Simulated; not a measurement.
# The potential across 1T-PdTe₂ under 1T-SrCl₂

1T-PdTe₂ under 1T-SrCl₂ between vacuum on both sides (PBE-D3(BJ), 12 × 12 k-points in the plane). The curve is the electrostatic potential energy of an electron, averaged over planes parallel to the surface; zero is the valence edge.

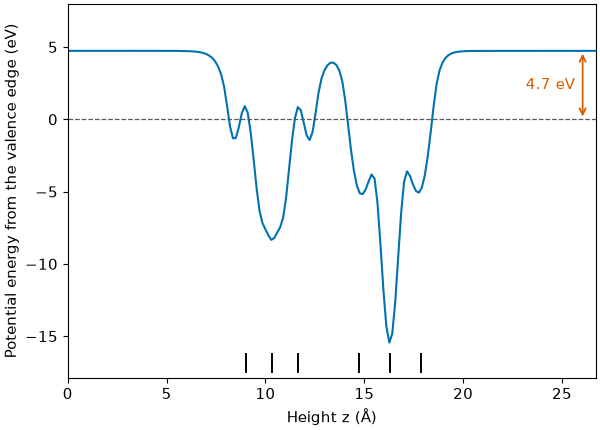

Away from the layers the potential is flat, and its height above the valence edge is the ionisation energy: 4.7 eV on both faces. The ticks at the foot mark the six atomic layers, 8.9 Å from the first to the last. Near the atoms the curve depends on how their cores are smoothed; only its flat parts count here. PBE puts the valence edge too high as a rule, so measured ionisation energies tend to be larger. Both sheets share one cell in the plane, so at least one of them is strained.

Values given without a source come from calculations.

Measured cost: 19 s on 4 threads of AMD EPYC 9R14 (Zen 4), shared host (SCF, bands and DOS, PBE-D3(BJ), SrTe2PdCl2, 6 atoms, k-mesh 12×12×1, cutoff 420 eV).
